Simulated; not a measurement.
## Run report: SiH₃ClF₂, molecular dynamics (part 1 of 3)

SiH₃ClF₂, computed with RKS PBE0/def2-SVP.

It belongs to a series of runs on one base structure; here: dynamics from the highest image of the converged band. Figures and captions count atoms from 1; the log counts them from 0 in places.

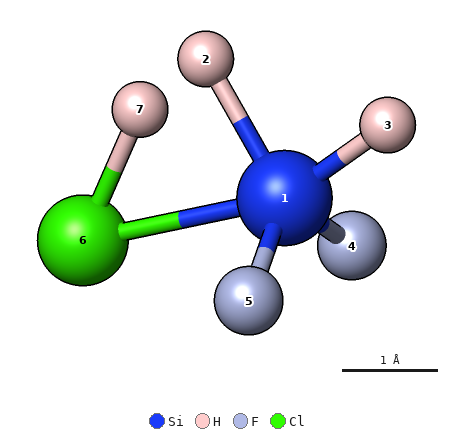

The structure as given in the input (ball-and-stick view, seen at a tilt; atoms are numbered from 1 in the order of the input). Bond lengths as drawn: Cl–H 1.61 Å, Cl–Si 2.40 Å, F–Si 1.60 Å and H–Si 1.48 to 1.68 Å.

**Input file**
```yaml
crystal:
  periodic: [false, false, false]
  atoms:
    - { symbol: Si, position_ang: [-0.203912, 0.0, 0.011365] }
    - { symbol: H, position_ang: [0.040365, -3.0e-06, 1.675789] }
    - { symbol: H, position_ang: [1.2769, -2.0e-06, -0.080295] }
    - { symbol: F, position_ang: [-0.586606, 1.382068, -0.708336] }
    - { symbol: F, position_ang: [-0.58661, -1.382063, -0.708342] }
    - { symbol: Cl, position_ang: [-2.390205, 1.0e-06, 1.011278] }
    - { symbol: H, position_ang: [-0.931033, -2.0e-06, 1.70114] }
basis:
  gaussian: { orbitals: def2-SVP }
hamiltonian:
  xc: pbe0
md:
  timestep: 0.5
  n_steps: 200
  ensemble: nve
  temperature: 300.0
  initial_velocities: maxwell_boltzmann
  seed: 11283
```

Hardware: 1 thread of Arm Neoverse V1, 24 GiB of memory available, shared host.

Launched with:
```bash
dft run input.yaml --threads 1 --pin off --max-ram 2048MiB --backend cpu --events-out ev --progress --plain --runs-dir out
```

**Output**
```
Engine: dft, aarch64-unknown-linux-gnu
Functional definition: PBE0
  parameter a = 0.25
  parameter kappa = 0.804
  parameter beta = 0.06672455060314922
  exchange = (1 - a)*pbe_x(kappa = kappa, mu = beta*pi^2/3) + a*exact_x
  correlation = pbe_c(beta = beta)
781 factors; integrals over basis functions are off by at most 3.8e-4 eV
mean field evaluation 1: about -25858.5521 eV, gradient 3.8e1 eV
mean field evaluation 2: about -25855.4951 eV, gradient 5.9e1 eV
mean field evaluation 4: about -25860.8718 eV, gradient 1.0e0 eV
mean field evaluation 8: about -25860.8759 eV, gradient 5.5e-3 eV
mean field -25860.87593952 eV, -950.3696616460 hartree, gradient 9.8e-6 eV, S^2 0.000000; 0 other end points of the search recorded, 0 dependent functions left out
the calculation of the forces begins
reference -25860.87595939 eV, -950.3696623764 hartree; 26, 26 occupied and 53, 53 virtual orbitals, 781 factors
md step     0: t =     0.00 fs  T =   300.0 K  F+E_penalty+E_count = -25860.87593952 eV  E_kin = 0.193890 eV  conserved = -25860.68204952 eV  (24 SCF iters)
these checks for a lower state are left out or cut short: starts, cluster_reference, orbital_swaps, neighbouring_geometries, increment
781 factors; integrals over basis functions are off by at most 4.0e-4 eV
mean field evaluation 16: about -25860.8716 eV, gradient 1.8e-3 eV
mean field -25860.87323132 eV, -950.3695621216 hartree, gradient 3.4e-5 eV, S^2 0.000000; 0 other end points of the search recorded, 0 dependent functions left out
the calculation of the forces begins
reference -25860.87325118 eV, -950.3695628514 hartree; 26, 26 occupied and 53, 53 virtual orbitals, 781 factors
md step     1: t =     0.50 fs  T =   295.8 K  F+E_penalty+E_count = -25860.87323132 eV  E_kin = 0.191189 eV  conserved = -25860.68204197 eV  (23 SCF iters)
[... from here on the SCF iterations and repeated set-up lines of each step are left out, up to the last step ...]
md step     2: t =     1.00 fs  T =   283.7 K  F+E_penalty+E_count = -25860.86535629 eV  E_kin = 0.183379 eV  conserved = -25860.68197717 eV  (24 SCF iters)
md step     3: t =     1.50 fs  T =   265.4 K  F+E_penalty+E_count = -25860.85340595 eV  E_kin = 0.171544 eV  conserved = -25860.68186149 eV  (24 SCF iters)
md step     4: t =     2.00 fs  T =   243.7 K  F+E_penalty+E_count = -25860.83925087 eV  E_kin = 0.157535 eV  conserved = -25860.68171601 eV  (24 SCF iters)
md step     5: t =     2.50 fs  T =   222.2 K  F+E_penalty+E_count = -25860.82520283 eV  E_kin = 0.143629 eV  conserved = -25860.68157396 eV  (24 SCF iters)
md step     6: t =     3.00 fs  T =   204.3 K  F+E_penalty+E_count = -25860.81350180 eV  E_kin = 0.132031 eV  conserved = -25860.68147087 eV  (23 SCF iters)
md step     7: t =     3.50 fs  T =   192.4 K  F+E_penalty+E_count = -25860.80577013 eV  E_kin = 0.124337 eV  conserved = -25860.68143271 eV  (22 SCF iters)
md step     8: t =     4.00 fs  T =   187.5 K  F+E_penalty+E_count = -25860.80261679 eV  E_kin = 0.121151 eV  conserved = -25860.68146562 eV  (22 SCF iters)
md step     9: t =     4.50 fs  T =   188.7 K  F+E_penalty+E_count = -25860.80354060 eV  E_kin = 0.121986 eV  conserved = -25860.68155412 eV  (22 SCF iters)
md step    10: t =     5.00 fs  T =   194.2 K  F+E_penalty+E_count = -25860.80716361 eV  E_kin = 0.125496 eV  conserved = -25860.68166755 eV  (22 SCF iters)
md step    11: t =     5.50 fs  T =   201.0 K  F+E_penalty+E_count = -25860.81169710 eV  E_kin = 0.129925 eV  conserved = -25860.68177201 eV  (24 SCF iters)
md step    12: t =     6.00 fs  T =   206.7 K  F+E_penalty+E_count = -25860.81546331 eV  E_kin = 0.133622 eV  conserved = -25860.68184140 eV  (24 SCF iters)
md step    13: t =     6.50 fs  T =   209.6 K  F+E_penalty+E_count = -25860.81730652 eV  E_kin = 0.135443 eV  conserved = -25860.68186342 eV  (24 SCF iters)
md step    14: t =     7.00 fs  T =   208.8 K  F+E_penalty+E_count = -25860.81679979 eV  E_kin = 0.134961 eV  conserved = -25860.68183872 eV  (24 SCF iters)
md step    15: t =     7.50 fs  T =   205.0 K  F+E_penalty+E_count = -25860.81424674 eV  E_kin = 0.132469 eV  conserved = -25860.68177798 eV  (24 SCF iters)
md step    16: t =     8.00 fs  T =   199.3 K  F+E_penalty+E_count = -25860.81053136 eV  E_kin = 0.128835 eV  conserved = -25860.68169662 eV  (24 SCF iters)
md step    17: t =     8.50 fs  T =   193.8 K  F+E_penalty+E_count = -25860.80689232 eV  E_kin = 0.125284 eV  conserved = -25860.68160835 eV  (24 SCF iters)
md step    18: t =     9.00 fs  T =   190.6 K  F+E_penalty+E_count = -25860.80469392 eV  E_kin = 0.123168 eV  conserved = -25860.68152638 eV  (24 SCF iters)
md step    19: t =     9.50 fs  T =   191.5 K  F+E_penalty+E_count = -25860.80522279 eV  E_kin = 0.123763 eV  conserved = -25860.68145974 eV  (23 SCF iters)
md step    20: t =    10.00 fs  T =   198.2 K  F+E_penalty+E_count = -25860.80953868 eV  E_kin = 0.128124 eV  conserved = -25860.68141481 eV  (24 SCF iters)
md step    21: t =    10.50 fs  T =   211.9 K  F+E_penalty+E_count = -25860.81837425 eV  E_kin = 0.136980 eV  conserved = -25860.68139454 eV  (23 SCF iters)
md step    22: t =    11.00 fs  T =   233.1 K  F+E_penalty+E_count = -25860.83208204 eV  E_kin = 0.150682 eV  conserved = -25860.68139984 eV  (23 SCF iters)
md step    23: t =    11.50 fs  T =   261.8 K  F+E_penalty+E_count = -25860.85061794 eV  E_kin = 0.169188 eV  conserved = -25860.68143012 eV  (23 SCF iters)
md step    24: t =    12.00 fs  T =   297.2 K  F+E_penalty+E_count = -25860.87355356 eV  E_kin = 0.192070 eV  conserved = -25860.68148351 eV  (23 SCF iters)
md step    25: t =    12.50 fs  T =   338.2 K  F+E_penalty+E_count = -25860.90011318 eV  E_kin = 0.218556 eV  conserved = -25860.68155741 eV  (24 SCF iters)
md step    26: t =    13.00 fs  T =   383.1 K  F+E_penalty+E_count = -25860.92922894 eV  E_kin = 0.247582 eV  conserved = -25860.68164688 eV  (24 SCF iters)
md step    27: t =    13.50 fs  T =   429.9 K  F+E_penalty+E_count = -25860.95961986 eV  E_kin = 0.277872 eV  conserved = -25860.68174737 eV  (24 SCF iters)
md step    28: t =    14.00 fs  T =   476.6 K  F+E_penalty+E_count = -25860.98988475 eV  E_kin = 0.308033 eV  conserved = -25860.68185174 eV  (24 SCF iters)
md step    29: t =    14.50 fs  T =   520.9 K  F+E_penalty+E_count = -25861.01862116 eV  E_kin = 0.336669 eV  conserved = -25860.68195231 eV  (24 SCF iters)
md step    30: t =    15.00 fs  T =   560.9 K  F+E_penalty+E_count = -25861.04456560 eV  E_kin = 0.362528 eV  conserved = -25860.68203776 eV  (24 SCF iters)
md step    31: t =    15.50 fs  T =   595.2 K  F+E_penalty+E_count = -25861.06677248 eV  E_kin = 0.384680 eV  conserved = -25860.68209251 eV  (24 SCF iters)
md step    32: t =    16.00 fs  T =   623.2 K  F+E_penalty+E_count = -25861.08484610 eV  E_kin = 0.402748 eV  conserved = -25860.68209834 eV  (23 SCF iters)
md step    33: t =    16.50 fs  T =   645.5 K  F+E_penalty+E_count = -25861.09921903 eV  E_kin = 0.417186 eV  conserved = -25860.68203307 eV  (23 SCF iters)
md step    34: t =    17.00 fs  T =   664.6 K  F+E_penalty+E_count = -25861.11144155 eV  E_kin = 0.429558 eV  conserved = -25860.68188341 eV  (23 SCF iters)
md step    35: t =    17.50 fs  T =   684.9 K  F+E_penalty+E_count = -25861.12431988 eV  E_kin = 0.442659 eV  conserved = -25860.68166131 eV  (23 SCF iters)
md step    36: t =    18.00 fs  T =   712.1 K  F+E_penalty+E_count = -25861.14165147 eV  E_kin = 0.460228 eV  conserved = -25860.68142313 eV  (23 SCF iters)
md step    37: t =    18.50 fs  T =   752.1 K  F+E_penalty+E_count = -25861.16731674 eV  E_kin = 0.486052 eV  conserved = -25860.68126509 eV  (23 SCF iters)
md step    38: t =    19.00 fs  T =   808.5 K  F+E_penalty+E_count = -25861.20380875 eV  E_kin = 0.522523 eV  conserved = -25860.68128593 eV  (23 SCF iters)
md step    39: t =    19.50 fs  T =   880.8 K  F+E_penalty+E_count = -25861.25078400 eV  E_kin = 0.569259 eV  conserved = -25860.68152525 eV  (23 SCF iters)
md step    40: t =    20.00 fs  T =   963.3 K  F+E_penalty+E_count = -25861.30452199 eV  E_kin = 0.622597 eV  conserved = -25860.68192528 eV  (23 SCF iters)
md step    41: t =    20.50 fs  T =  1046.7 K  F+E_penalty+E_count = -25861.35882632 eV  E_kin = 0.676473 eV  conserved = -25860.68235343 eV  (24 SCF iters)
md step    42: t =    21.00 fs  T =  1120.8 K  F+E_penalty+E_count = -25861.40703739 eV  E_kin = 0.724367 eV  conserved = -25860.68267027 eV  (23 SCF iters)
md step    43: t =    21.50 fs  T =  1178.1 K  F+E_penalty+E_count = -25861.44416588 eV  E_kin = 0.761374 eV  conserved = -25860.68279142 eV  (23 SCF iters)
md step    44: t =    22.00 fs  T =  1215.4 K  F+E_penalty+E_count = -25861.46821955 eV  E_kin = 0.785511 eV  conserved = -25860.68270904 eV  (23 SCF iters)
md step    45: t =    22.50 fs  T =  1234.6 K  F+E_penalty+E_count = -25861.48039047 eV  E_kin = 0.797920 eV  conserved = -25860.68247003 eV  (23 SCF iters)
md step    46: t =    23.00 fs  T =  1241.2 K  F+E_penalty+E_count = -25861.48436638 eV  E_kin = 0.802220 eV  conserved = -25860.68214666 eV  (23 SCF iters)
md step    47: t =    23.50 fs  T =  1243.1 K  F+E_penalty+E_count = -25861.48523217 eV  E_kin = 0.803424 eV  conserved = -25860.68180835 eV  (23 SCF iters)
md step    48: t =    24.00 fs  T =  1248.4 K  F+E_penalty+E_count = -25861.48836458 eV  E_kin = 0.806852 eV  conserved = -25860.68151242 eV  (23 SCF iters)
md step    49: t =    24.50 fs  T =  1264.4 K  F+E_penalty+E_count = -25861.49851041 eV  E_kin = 0.817211 eV  conserved = -25860.68129958 eV  (23 SCF iters)
md step    50: t =    25.00 fs  T =  1296.5 K  F+E_penalty+E_count = -25861.51910638 eV  E_kin = 0.837909 eV  conserved = -25860.68119746 eV  (23 SCF iters)
md step    51: t =    25.50 fs  T =  1347.0 K  F+E_penalty+E_count = -25861.55181541 eV  E_kin = 0.870593 eV  conserved = -25860.68122233 eV  (23 SCF iters)
md step    52: t =    26.00 fs  T =  1415.6 K  F+E_penalty+E_count = -25861.59626271 eV  E_kin = 0.914886 eV  conserved = -25860.68137718 eV  (22 SCF iters)
md step    53: t =    26.50 fs  T =  1498.3 K  F+E_penalty+E_count = -25861.64999694 eV  E_kin = 0.968350 eV  conserved = -25860.68164700 eV  (23 SCF iters)
md step    54: t =    27.00 fs  T =  1588.7 K  F+E_penalty+E_count = -25861.70874845 eV  E_kin = 1.026756 eV  conserved = -25860.68199241 eV  (23 SCF iters)
md step    55: t =    27.50 fs  T =  1678.4 K  F+E_penalty+E_count = -25861.76707654 eV  E_kin = 1.084731 eV  conserved = -25860.68234575 eV  (23 SCF iters)
md step    56: t =    28.00 fs  T =  1759.0 K  F+E_penalty+E_count = -25861.81945034 eV  E_kin = 1.136835 eV  conserved = -25860.68261543 eV  (23 SCF iters)
md step    57: t =    28.50 fs  T =  1824.2 K  F+E_penalty+E_count = -25861.86166023 eV  E_kin = 1.178950 eV  conserved = -25860.68271030 eV  (23 SCF iters)
md step    58: t =    29.00 fs  T =  1871.6 K  F+E_penalty+E_count = -25861.89218165 eV  E_kin = 1.209597 eV  conserved = -25860.68258463 eV  (23 SCF iters)
md step    59: t =    29.50 fs  T =  1904.0 K  F+E_penalty+E_count = -25861.91284464 eV  E_kin = 1.230566 eV  conserved = -25860.68227877 eV  (23 SCF iters)
md step    60: t =    30.00 fs  T =  1928.3 K  F+E_penalty+E_count = -25861.92820459 eV  E_kin = 1.246281 eV  conserved = -25860.68192360 eV  (23 SCF iters)
md step    61: t =    30.50 fs  T =  1952.5 K  F+E_penalty+E_count = -25861.94358960 eV  E_kin = 1.261910 eV  conserved = -25860.68168000 eV  (22 SCF iters)
md step    62: t =    31.00 fs  T =  1982.2 K  F+E_penalty+E_count = -25861.96273643 eV  E_kin = 1.281094 eV  conserved = -25860.68164285 eV  (23 SCF iters)
md step    63: t =    31.50 fs  T =  2018.6 K  F+E_penalty+E_count = -25861.98639455 eV  E_kin = 1.304608 eV  conserved = -25860.68178633 eV  (23 SCF iters)
md step    64: t =    32.00 fs  T =  2058.9 K  F+E_penalty+E_count = -25862.01266818 eV  E_kin = 1.330669 eV  conserved = -25860.68199884 eV  (23 SCF iters)
md step    65: t =    32.50 fs  T =  2098.8 K  F+E_penalty+E_count = -25862.03861436 eV  E_kin = 1.356446 eV  conserved = -25860.68216814 eV  (23 SCF iters)
md step    66: t =    33.00 fs  T =  2134.7 K  F+E_penalty+E_count = -25862.06187427 eV  E_kin = 1.379629 eV  conserved = -25860.68224562 eV  (23 SCF iters)
md step    67: t =    33.50 fs  T =  2164.9 K  F+E_penalty+E_count = -25862.08142739 eV  E_kin = 1.399183 eV  conserved = -25860.68224458 eV  (23 SCF iters)
md step    68: t =    34.00 fs  T =  2189.8 K  F+E_penalty+E_count = -25862.09743980 eV  E_kin = 1.415236 eV  conserved = -25860.68220358 eV  (22 SCF iters)
md step    69: t =    34.50 fs  T =  2210.4 K  F+E_penalty+E_count = -25862.11071436 eV  E_kin = 1.428564 eV  conserved = -25860.68215039 eV  (23 SCF iters)
md step    70: t =    35.00 fs  T =  2228.3 K  F+E_penalty+E_count = -25862.12224044 eV  E_kin = 1.440135 eV  conserved = -25860.68210552 eV  (23 SCF iters)
md step    71: t =    35.50 fs  T =  2244.9 K  F+E_penalty+E_count = -25862.13293968 eV  E_kin = 1.450883 eV  conserved = -25860.68205629 eV  (23 SCF iters)
md step    72: t =    36.00 fs  T =  2261.5 K  F+E_penalty+E_count = -25862.14364142 eV  E_kin = 1.461628 eV  conserved = -25860.68201357 eV  (23 SCF iters)
md step    73: t =    36.50 fs  T =  2279.1 K  F+E_penalty+E_count = -25862.15498048 eV  E_kin = 1.472993 eV  conserved = -25860.68198723 eV  (27 SCF iters)
md step    74: t =    37.00 fs  T =  2298.1 K  F+E_penalty+E_count = -25862.16725027 eV  E_kin = 1.485258 eV  conserved = -25860.68199257 eV  (28 SCF iters)
md step    75: t =    37.50 fs  T =  2318.0 K  F+E_penalty+E_count = -25862.18018831 eV  E_kin = 1.498147 eV  conserved = -25860.68204097 eV  (28 SCF iters)
md step    76: t =    38.00 fs  T =  2337.4 K  F+E_penalty+E_count = -25862.19281551 eV  E_kin = 1.510683 eV  conserved = -25860.68213259 eV  (28 SCF iters)
md step    77: t =    38.50 fs  T =  2353.7 K  F+E_penalty+E_count = -25862.20346909 eV  E_kin = 1.521223 eV  conserved = -25860.68224658 eV  (28 SCF iters)
md step    78: t =    39.00 fs  T =  2364.0 K  F+E_penalty+E_count = -25862.21016803 eV  E_kin = 1.527834 eV  conserved = -25860.68233434 eV  (28 SCF iters)
md step    79: t =    39.50 fs  T =  2365.8 K  F+E_penalty+E_count = -25862.21136808 eV  E_kin = 1.529037 eV  conserved = -25860.68233095 eV  (28 SCF iters)
md step    80: t =    40.00 fs  T =  2359.2 K  F+E_penalty+E_count = -25862.20694740 eV  E_kin = 1.524765 eV  conserved = -25860.68218271 eV  (28 SCF iters)
md step    81: t =    40.50 fs  T =  2347.4 K  F+E_penalty+E_count = -25862.19898523 eV  E_kin = 1.517094 eV  conserved = -25860.68189117 eV  (25 SCF iters)
md step    82: t =    41.00 fs  T =  2336.6 K  F+E_penalty+E_count = -25862.19168181 eV  E_kin = 1.510133 eV  conserved = -25860.68154847 eV  (29 SCF iters)
md step    83: t =    41.50 fs  T =  2334.3 K  F+E_penalty+E_count = -25862.18995579 eV  E_kin = 1.508637 eV  conserved = -25860.68131832 eV  (29 SCF iters)
md step    84: t =    42.00 fs  T =  2345.2 K  F+E_penalty+E_count = -25862.19703867 eV  E_kin = 1.515683 eV  conserved = -25860.68135520 eV  (29 SCF iters)
md step    85: t =    42.50 fs  T =  2368.3 K  F+E_penalty+E_count = -25862.21229555 eV  E_kin = 1.530613 eV  conserved = -25860.68168226 eV  (29 SCF iters)
md step    86: t =    43.00 fs  T =  2396.1 K  F+E_penalty+E_count = -25862.23081607 eV  E_kin = 1.548630 eV  conserved = -25860.68218626 eV  (29 SCF iters)
md step    87: t =    43.50 fs  T =  2417.6 K  F+E_penalty+E_count = -25862.24514466 eV  E_kin = 1.562479 eV  conserved = -25860.68266561 eV  (29 SCF iters)
md step    88: t =    44.00 fs  T =  2421.9 K  F+E_penalty+E_count = -25862.24824816 eV  E_kin = 1.565299 eV  conserved = -25860.68294922 eV  (29 SCF iters)
md step    89: t =    44.50 fs  T =  2403.1 K  F+E_penalty+E_count = -25862.23609446 eV  E_kin = 1.553134 eV  conserved = -25860.68296040 eV  (29 SCF iters)
md step    90: t =    45.00 fs  T =  2361.3 K  F+E_penalty+E_count = -25862.20883761 eV  E_kin = 1.526118 eV  conserved = -25860.68271997 eV  (29 SCF iters)
md step    91: t =    45.50 fs  T =  2302.7 K  F+E_penalty+E_count = -25862.17053029 eV  E_kin = 1.488220 eV  conserved = -25860.68231063 eV  (29 SCF iters)
md step    92: t =    46.00 fs  T =  2237.4 K  F+E_penalty+E_count = -25862.12785581 eV  E_kin = 1.446016 eV  conserved = -25860.68183964 eV  (29 SCF iters)
md step    93: t =    46.50 fs  T =  2177.0 K  F+E_penalty+E_count = -25862.08843628 eV  E_kin = 1.407022 eV  conserved = -25860.68141475 eV  (29 SCF iters)
md step    94: t =    47.00 fs  T =  2132.1 K  F+E_penalty+E_count = -25862.05912466 eV  E_kin = 1.377998 eV  conserved = -25860.68112651 eV  (29 SCF iters)
md step    95: t =    47.50 fs  T =  2109.8 K  F+E_penalty+E_count = -25862.04457427 eV  E_kin = 1.363543 eV  conserved = -25860.68103171 eV  (29 SCF iters)
md step    96: t =    48.00 fs  T =  2112.3 K  F+E_penalty+E_count = -25862.04632556 eV  E_kin = 1.365179 eV  conserved = -25860.68114609 eV  (29 SCF iters)
md step    97: t =    48.50 fs  T =  2137.0 K  F+E_penalty+E_count = -25862.06255284 eV  E_kin = 1.381111 eV  conserved = -25860.68144202 eV  (29 SCF iters)
md step    98: t =    49.00 fs  T =  2176.4 K  F+E_penalty+E_count = -25862.08849575 eV  E_kin = 1.406639 eV  conserved = -25860.68185663 eV  (29 SCF iters)
md step    99: t =    49.50 fs  T =  2220.6 K  F+E_penalty+E_count = -25862.11745492 eV  E_kin = 1.435150 eV  conserved = -25860.68230537 eV  (25 SCF iters)
md step   100: t =    50.00 fs  T =  2258.2 K  F+E_penalty+E_count = -25862.14215166 eV  E_kin = 1.459459 eV  conserved = -25860.68269222 eV  (30 SCF iters)
md step   101: t =    50.50 fs  T =  2279.7 K  F+E_penalty+E_count = -25862.15626100 eV  E_kin = 1.473338 eV  conserved = -25860.68292277 eV  (29 SCF iters)
md step   102: t =    51.00 fs  T =  2279.1 K  F+E_penalty+E_count = -25862.15591661 eV  E_kin = 1.472997 eV  conserved = -25860.68291917 eV  (30 SCF iters)
md step   103: t =    51.50 fs  T =  2256.3 K  F+E_penalty+E_count = -25862.14091074 eV  E_kin = 1.458259 eV  conserved = -25860.68265140 eV  (29 SCF iters)
md step   104: t =    52.00 fs  T =  2217.2 K  F+E_penalty+E_count = -25862.11511954 eV  E_kin = 1.432944 eV  conserved = -25860.68217514 eV  (28 SCF iters)
md step   105: t =    52.50 fs  T =  2172.3 K  F+E_penalty+E_count = -25862.08562019 eV  E_kin = 1.403978 eV  conserved = -25860.68164198 eV  (28 SCF iters)
md step   106: t =    53.00 fs  T =  2133.9 K  F+E_penalty+E_count = -25862.06037599 eV  E_kin = 1.379123 eV  conserved = -25860.68125279 eV  (28 SCF iters)
```

Run time: the PBE0/def2-SVP dynamics run behind this (7 atoms in its input) took 9.5 min of wall time on one thread of Arm Neoverse V1. The machine was shared with other jobs. The program was a development build.
